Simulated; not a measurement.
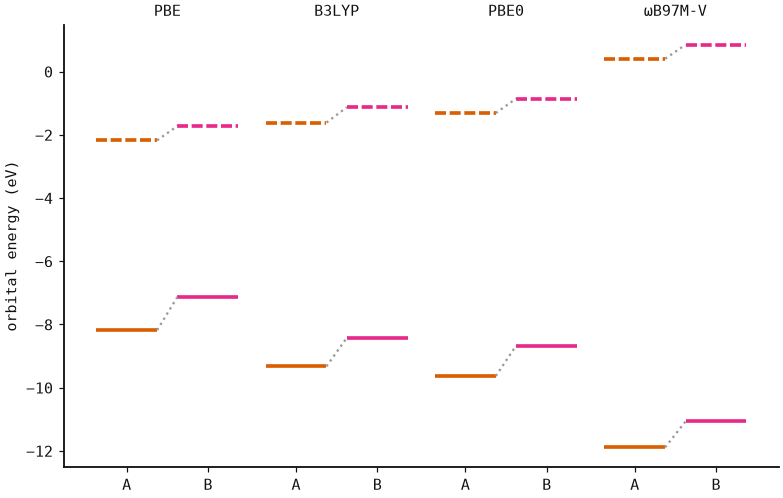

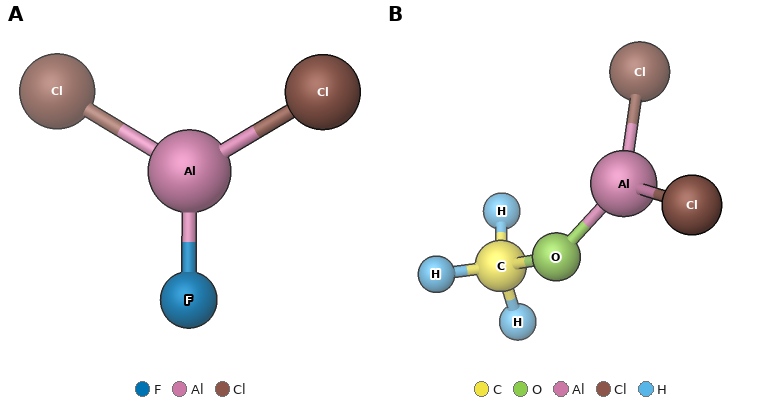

One change: A, AlCl₂F (SMILES [F][Al]([Cl])[Cl]), becomes B, CH₃AlCl₂O (SMILES C[O][Al]([Cl])[Cl]). F on Al is replaced by CH₃O (bound through O). HOMO (solid) and LUMO (dashed) computed in def2-TZVPP at PBE0-D4/def2-TZVP geometries, both minima by their frequencies, gas phase. Empty levels above zero depend strongly on the basis.

What does the change do to HOMO and LUMO?

Answer. PBE: the HOMO rises by 1.05 eV, the LUMO rises by 0.45 eV, and the separation goes from 6.00 to 5.41 eV. B3LYP: the HOMO rises by 0.90 eV, the LUMO rises by 0.49 eV, and the separation goes from 7.71 to 7.30 eV. PBE0: the HOMO rises by 0.96 eV, the LUMO rises by 0.46 eV, and the separation goes from 8.32 to 7.82 eV. ωB97M-V: the HOMO rises by 0.82 eV, the LUMO rises by 0.44 eV, and the separation goes from 12.30 to 11.92 eV.

Do the functionals agree on the effect?

Answer. They agree on the direction for both levels; the HOMO shift lies between 0.82 and 1.05 eV and the LUMO shift between 0.44 and 0.49 eV, while the separations themselves differ by up to 6.5 eV between functionals.

Known limits of this run: one conformer of each flexible molecule.
